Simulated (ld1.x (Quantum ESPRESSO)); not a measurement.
# Pseudopotential generation for Te

System: tellurium (Te, Z = 52), core [Ar] 3d10, reference valence 4s2 4p6 4d10 5s2 5p4, valence charge 24.
Method: RRKJ potential, PBE, scalar-relativistic, made with ld1.x (Quantum ESPRESSO) 7.5.

### Input
```
 &input
   title='Te', zed=52., rel=1, dft='PBE', iswitch=3,
   config='[Kr] 4d10 4f-2 5s2 5p4',
   nld=4, rlderiv=1.55, eminld=-14.0, emaxld=5.0, deld=0.04
 /
 &inputp
   pseudotype=2, tm=.false., lloc=-1, rcloc=0.95,
   nlcc=.true., new_core_ps=.true., rcore=1.05,
   file_pseudopw='Te.UPF', file_wfcaegen='ae.wfc', file_wfcncgen='nc.wfc', file_beta='beta', file_chi='chi'
 /
4
4S  1  0   2.00   0.00  1.30  1.30  0.0
4P  2  1   6.00   0.00  1.30  1.30  0.0
4D  3  2  10.00   0.00  1.40  1.40  0.0
4F  4  3  -2.00   0.35  1.15  1.15  0.0
 &test
   configts(1)='4s2 4p6 4d10 5s2 5p4'
 /
```

Hardware: 1 CPU thread, shared host.

Run as:
```bash
ld1.x < Te.in > Te.out
```

### The program's output
```
     Program LD1 v.7.5
     --------------------------- All-electron run ----------------------------

     Te
     scalar relativistic calculation

     atomic number is 52.00
     dft =PBE   lsd =0 sic =0 latt =0  beta=0.20 tr2=1.0E-14
     Exchange-correlation= PBE
                           (   1   4   3   4   0   0   0)
     mesh =1245 r(mesh) =  99.36066 a.u. xmin = -7.00 dx = 0.01250
     1 Ry =  13.60569312 eV, c = 137.03599908

     n l     nl                  e(Ry)          e(Ha)          e(eV)
     1 0     1S 1( 2.00)     -2324.7109     -1162.3555    -31629.3034
     2 0     2S 1( 2.00)      -356.4935      -178.2468     -4850.3414
     2 1     2P 1( 6.00)      -320.0125      -160.0062     -4353.9918
     3 0     3S 1( 2.00)       -70.9437       -35.4718      -965.2379
     3 1     3P 1( 6.00)       -59.0864       -29.5432      -803.9118
     4 0     4S 1( 2.00)       -12.0823        -6.0411      -164.3877
     4 1     4P 1( 6.00)        -8.4089        -4.2045      -114.4091
     3 2     3D 1(10.00)       -41.1631       -20.5816      -560.0531
     4 2     4D 1(10.00)        -3.0615        -1.5307       -41.6533
     5 0     5S 1( 2.00)        -1.1104        -0.5552       -15.1083
     5 1     5P 1( 4.00)        -0.4375        -0.2188        -5.9531

     final scf error:  2.9E-15 reached in  25 iterations

     Etot =  -13588.969734 Ry,   -6794.484867 Ha, -184887.352059 eV

     Ekin =   14238.138353 Ry,    7119.069177 Ha,  193719.741078 eV
     Encl =  -32872.472217 Ry,  -16436.236108 Ha, -447252.769178 eV
     Eh   =    5396.402958 Ry,    2698.201479 Ha,   73421.802621 eV
     Exc  =    -351.038829 Ry,    -175.519414 Ha,   -4776.126579 eV

     normalization and overlap integrals

     s(1S/1S) =  1.000000  <r> =   0.0278  <r2> =    0.0010  r(max) =   0.0178
     s(2S/2S) =  1.000000  <r> =   0.1198  <r2> =    0.0169  r(max) =   0.1014
     s(2P/2P) =  1.000000  <r> =   0.1048  <r2> =    0.0134  r(max) =   0.0810
     s(3S/3S) =  1.000000  <r> =   0.3221  <r2> =    0.1186  r(max) =   0.2934
     s(3P/3P) =  1.000000  <r> =   0.3202  <r2> =    0.1189  r(max) =   0.2861
     s(4S/4S) =  1.000000  <r> =   0.7646  <r2> =    0.6608  r(max) =   0.7038
     s(4P/4P) =  1.000000  <r> =   0.8211  <r2> =    0.7688  r(max) =   0.7399
     s(3D/3D) =  1.000000  <r> =   0.2968  <r2> =    0.1043  r(max) =   0.2372
     s(4D/4D) =  1.000000  <r> =   0.9718  <r2> =    1.1108  r(max) =   0.8076
     s(5S/5S) =  1.000000  <r> =   2.0856  <r2> =    4.9430  r(max) =   1.7972
     s(5P/5P) =  1.000000  <r> =   2.6718  <r2> =    8.2888  r(max) =   2.1679

     ------------------------ End of All-electron run ------------------------

     --------------------- Generating NC pseudopotential ---------------------

      Generating local potential from pseudized AE potential:
      Matching radius rcloc =   0.9500

      Local pseudo, rcloc= 0.950 Estimated cut-off energy=    27.52 Ry

      Computing core charge for nlcc:

       r > 1.06 : true rho core
      Core charge pseudized with two Bessel functions
      Integrated core pseudo-charge :   4.22

      Wfc   4S  rcut= 1.315  Estimated cut-off energy=       79.09 Ry
      This function has    0 nodes for 0 < r <    1.315

      Wfc   4P  rcut= 1.315  Estimated cut-off energy=      107.10 Ry
      This function has    0 nodes for 0 < r <    1.315

      Wfc   4D  rcut= 1.417  Estimated cut-off energy=      118.41 Ry
      This function has    0 nodes for 0 < r <    1.417

      Wfc   4F  rcut= 1.160  Estimated cut-off energy=      212.81 Ry
      This function has    0 nodes for 0 < r <    1.160

       Warning: n=2, l=0 expected 1 nodes, found 2
       Setting wfc to zero for this iteration
       (This warning will only be printed once per wavefunction)

     ------------------- End of pseudopotential generation -------------------

     --------------------------- All-electron run ----------------------------

     Te
     scalar relativistic calculation

     atomic number is 52.00
     dft =PBE   lsd =0 sic =0 latt =0  beta=0.20 tr2=1.0E-14
     Exchange-correlation= PBE
                           (   1   4   3   4   0   0   0)
     mesh =1245 r(mesh) =  99.36066 a.u. xmin = -7.00 dx = 0.01250
     1 Ry =  13.60569312 eV, c = 137.03599908

     n l     nl                  e(Ry)          e(Ha)          e(eV)
     1 0     1S 1( 2.00)     -2324.7109     -1162.3555    -31629.3034
     2 0     2S 1( 2.00)      -356.4935      -178.2468     -4850.3414
     2 1     2P 1( 6.00)      -320.0125      -160.0062     -4353.9918
     3 0     3S 1( 2.00)       -70.9437       -35.4718      -965.2379
     3 1     3P 1( 6.00)       -59.0864       -29.5432      -803.9118
     4 0     4S 1( 2.00)       -12.0823        -6.0411      -164.3877
     4 1     4P 1( 6.00)        -8.4089        -4.2045      -114.4091
     3 2     3D 1(10.00)       -41.1631       -20.5816      -560.0531
     4 2     4D 1(10.00)        -3.0615        -1.5307       -41.6533
     5 0     5S 1( 2.00)        -1.1104        -0.5552       -15.1083
     5 1     5P 1( 4.00)        -0.4375        -0.2188        -5.9531

     final scf error:  2.9E-15 reached in  25 iterations

     Etot =  -13588.969734 Ry,   -6794.484867 Ha, -184887.352059 eV

     Ekin =   14238.138353 Ry,    7119.069177 Ha,  193719.741078 eV
     Encl =  -32872.472217 Ry,  -16436.236108 Ha, -447252.769178 eV
     Eh   =    5396.402958 Ry,    2698.201479 Ha,   73421.802621 eV
     Exc  =    -351.038829 Ry,    -175.519414 Ha,   -4776.126579 eV

     normalization and overlap integrals

     s(1S/1S) =  1.000000  <r> =   0.0278  <r2> =    0.0010  r(max) =   0.0178
     s(2S/2S) =  1.000000  <r> =   0.1198  <r2> =    0.0169  r(max) =   0.1014
     s(2P/2P) =  1.000000  <r> =   0.1048  <r2> =    0.0134  r(max) =   0.0810
     s(3S/3S) =  1.000000  <r> =   0.3221  <r2> =    0.1186  r(max) =   0.2934
     s(3P/3P) =  1.000000  <r> =   0.3202  <r2> =    0.1189  r(max) =   0.2861
     s(4S/4S) =  1.000000  <r> =   0.7646  <r2> =    0.6608  r(max) =   0.7038
     s(4P/4P) =  1.000000  <r> =   0.8211  <r2> =    0.7688  r(max) =   0.7399
     s(3D/3D) =  1.000000  <r> =   0.2968  <r2> =    0.1043  r(max) =   0.2372
     s(4D/4D) =  1.000000  <r> =   0.9718  <r2> =    1.1108  r(max) =   0.8076
     s(5S/5S) =  1.000000  <r> =   2.0856  <r2> =    4.9430  r(max) =   1.7972
     s(5P/5P) =  1.000000  <r> =   2.6718  <r2> =    8.2888  r(max) =   2.1679

     ------------------------ End of All-electron run ------------------------

     Computing logarithmic derivative in   1.55663

       Warning: n=1, l=0 expected 0 nodes, found 1
       Setting wfc to zero for this iteration
       (This warning will only be printed once per wavefunction)

       Warning: n=2, l=1 expected 0 nodes, found 1
       Setting wfc to zero for this iteration
       (This warning will only be printed once per wavefunction)

       Warning: n=3, l=2 expected 0 nodes, found 1
       Setting wfc to zero for this iteration
       (This warning will only be printed once per wavefunction)

       Warning: n=3, l=1 expected 1 nodes, found 2
       Setting wfc to zero for this iteration
       (This warning will only be printed once per wavefunction)

 %%%%%%%%%%%%%%%%%%%%%%%%%%%%%%%%%%%%%%%%%%%%%%%%%%%%%%%%%%%%%%%%%%%%%%%%%%%%%%
     Error in routine run_pseudo (1):
     Errors in PS-KS equation
 %%%%%%%%%%%%%%%%%%%%%%%%%%%%%%%%%%%%%%%%%%%%%%%%%%%%%%%%%%%%%%%%%%%%%%%%%%%%%%

     stopping ...
```

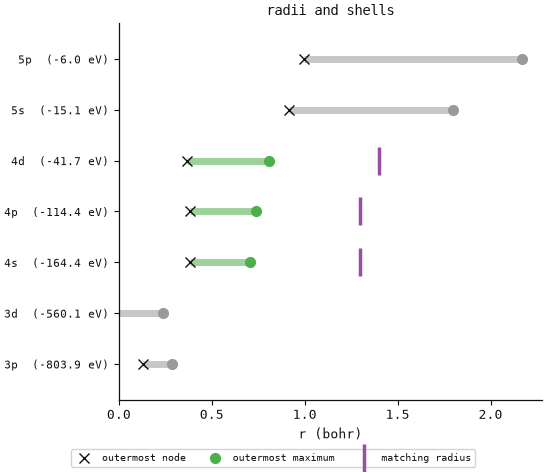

*Outer shells of the all-electron reference atom: each bar runs from the outermost node (or the nucleus) to the outermost maximum of u(r); the tick is the radius chosen for the pseudo-wave. Shells without a tick have no pseudo-wave of their own. Levels, nodes and maxima are from ld1.x, scalar-relativistic.*

- Radii against the shells: 4s: 1.30 bohr, outside the maximum; 4p: 1.30 bohr, outside the maximum; 4d: 1.40 bohr, outside the maximum.

### What the run reported

| quantity | value |
| --- | --- |
| outcome | ended with an error |
| wall time | 1.4 s |

### Diagnosis

The generator stopped with the message “run_pseudo: Errors in PS-KS equation”. In words: the pseudo-atom solver did not find the valence states with the expected number of nodes, which is the usual sign of a ghost state.
